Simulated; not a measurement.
# Pair distributions of amorphous Al₂O₃

Amorphous Al₂O₃ at 3.14 g/cm³. 90 atoms were held at 5000 K as a melt, then quenched to 300 K at 50 K/ps, with the pair potential of Pedone and co-workers (2006). After that the atoms were relaxed with PBE in the fixed cell. The density was set from the start. g(r) compares the number of pairs at each distance with that of a uniform spread of atoms; distances are smeared by 0.05 Å.

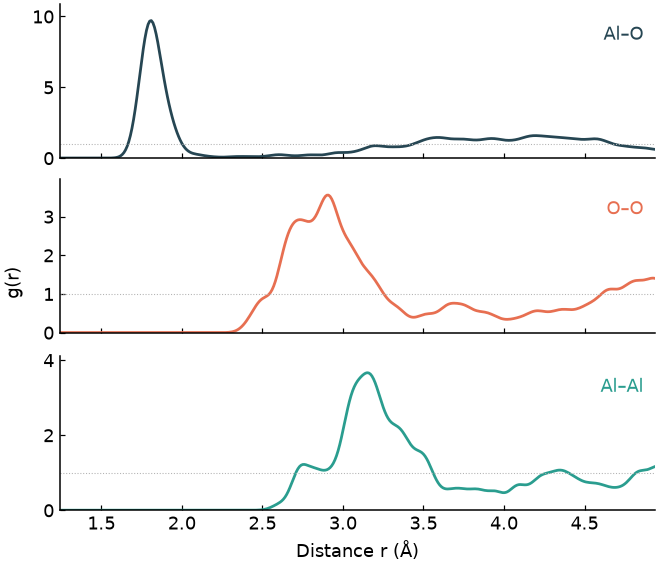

**Which pair of atoms stands closest, and where is its first peak?** Al–O, at 1.81 Å.

**How many O neighbours has an Al atom, and does the number depend on a cutoff?** g(r) of Al–O peaks at 1.8 Å. Counted to 2.3 Å, an Al atom has 4.4 O neighbours on average.

Values given without a source come from calculations.

Run time: 37 s on 4 threads of Intel Xeon at 2.70GHz, shared host (relaxation of atoms, PBE, Al2O3, 90 atoms, k-mesh 1×1×1, cutoff 420 eV).
